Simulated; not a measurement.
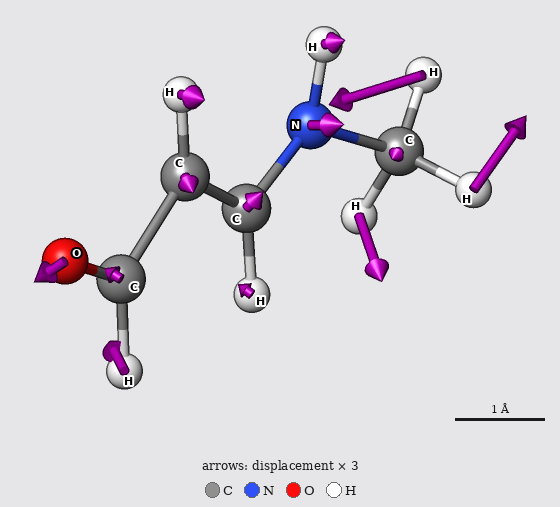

This is a relaxation of C$_{4}$H$_{7}$NO (coarse preliminary run). The starting structure is drawn; purple arrows show the displacements, magnified 3 times. The two geometries are superimposed by the best rigid fit.

Style: ball-and-stick. Shown from a free direction.

The start comes from a force field.

These are results of RKS PBE-D4/def2-SVP, not measurements.

The input:
```yaml
crystal:
  periodic: [false, false, false]
  atoms:
    - {symbol: C, position_ang: [0.661000, -2.250000, 0.102000]}
    - {symbol: N, position_ang: [0.829400, -0.778400, 0.036700]}
    - {symbol: C, position_ang: [-0.188300, 0.158800, -0.169500]}
    - {symbol: C, position_ang: [0.024100, 1.484200, 0.048300]}
    - {symbol: C, position_ang: [-1.198800, 2.350100, -0.225600]}
    - {symbol: O, position_ang: [-1.135400, 3.580700, -0.014500]}
    - {symbol: H, position_ang: [0.050500, -2.540900, -0.764500]}
    - {symbol: H, position_ang: [0.126800, -2.460600, 1.004400]}
    - {symbol: H, position_ang: [1.577100, -2.711500, 0.113400]}
    - {symbol: H, position_ang: [1.659700, -0.442000, 0.558400]}
    - {symbol: H, position_ang: [-1.094500, -0.279400, -0.499100]}
    - {symbol: H, position_ang: [0.875300, 1.954600, 0.423500]}
    - {symbol: H, position_ang: [-2.166500, 1.899700, -0.598700]}
basis:
  gaussian: {orbitals: def2-SVP}
hamiltonian: {xc: pbe, dispersion: d4}
relax: {f_tol: 0.03, max_steps: 200}
```

Run as
```bash
dft run in.yaml --threads 4 --pin off --events-out ev --progress --plain --max-ram 10444MiB
```

Atoms of which element are displaced furthest, and by how much?

Hydrogen: up to 0.46 Å, against 0.17 Å for nitrogen.

What happened in the run?

The atom that moves furthest after the best rigid fit is H9 (0.46 Å). Largest moves by element: H 0.46 Å, N 0.17 Å, O 0.16 Å, C 0.10 Å. Among the contacts that change: C1–H9 1.026 → 1.111 Å, C4–C5 1.523 → 1.452 Å, C4–H12 1.042 → 1.103 Å, C3–H11 1.059 → 1.107 Å. Bond angles that change, for instance: C4–C5–H13 121.3° → 113.1°, C4–C3–H11 125.9° → 118.3°, C4–C5–O6 119.2° → 126.1°. Among other motions, groups turn about C1–N2 by about 25°. Over 11 accepted moves (14 points after the start) the energy falls by 0.657 eV. The largest force component goes from 5.2 to 0.028 eV/Å. The line search rejected the trial steps at points 3, 6, 11 of the run, counted from 0. The forces were under the threshold at step 7 (counted from 0), but the run went on from there. Cost: 20 s on 4 threads of Arm Neoverse V1, with other jobs on the host.
